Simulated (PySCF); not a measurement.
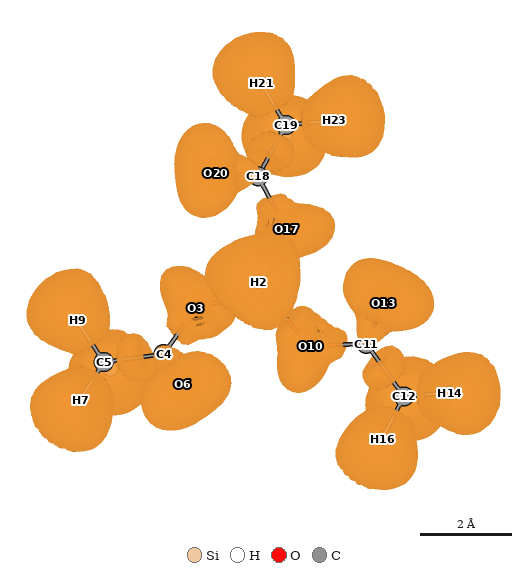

*C₆H₁₀O₆Si (SiH(OAc)3). Isosurface of the electron localisation function at 0.75 (orange), seen across its widest extent. Only the valence region is drawn (cores and ρ < 0.01 e/Å³ removed).*

Geometry: PBE0-D3(BJ)/def2-SVP.

These are results of PySCF 2.14.0, PBE0/pcSseg-1, SCF density, gas phase, non-relativistic, not measurements.

```xyz
23

Si    0.0043    0.0066    0.5266
H     0.0282   -0.0270    1.9899
O     1.5271    0.1287   -0.1895
C     2.3544    1.0955    0.2523
C     3.7090    1.0218   -0.3746
O     1.9937    1.9058    1.0657
H     4.3369    1.8399   -0.0061
H     3.6130    1.0736   -1.4689
H     4.1677    0.0509   -0.1360
O    -0.8713    1.2936   -0.1260
C    -2.1329    1.4694    0.3114
C    -2.7873    2.6706   -0.2904
O    -2.6338    0.7107    1.1006
H    -3.8112    2.7671    0.0865
H    -2.7896    2.5768   -1.3862
H    -2.2016    3.5683   -0.0442
O    -0.6776   -1.3584   -0.1943
C    -0.2236   -2.5653    0.1940
C    -0.9625   -3.6922   -0.4523
O     0.6826   -2.6710    0.9795
H    -0.5491   -4.6506   -0.1206
H    -0.8896   -3.6005   -1.5458
H    -2.0295   -3.6247   -0.1935
```

What do the ELF domains correspond to?

Answer. The surface consists of three regions between bonded C–C atoms (shared pairs), ten regions around hydrogen nuclei and six regions on O in which the atom's valence shell and bonds are merged.

Values along some short contacts:
C–O (1.20 Å): the ELF peaks at about 0.85 between the atoms (a multiple bond). C–C (1.49 Å): the ELF peaks at about 0.95 between the atoms: a shared electron pair.

The PBE0/pcSseg-1 NMR shielding run behind this (23 atoms in its input) took 2.3 min on 2 threads of Intel Xeon Platinum 8175M, with a peak memory of 2.4 GiB. The host was shared with other jobs.
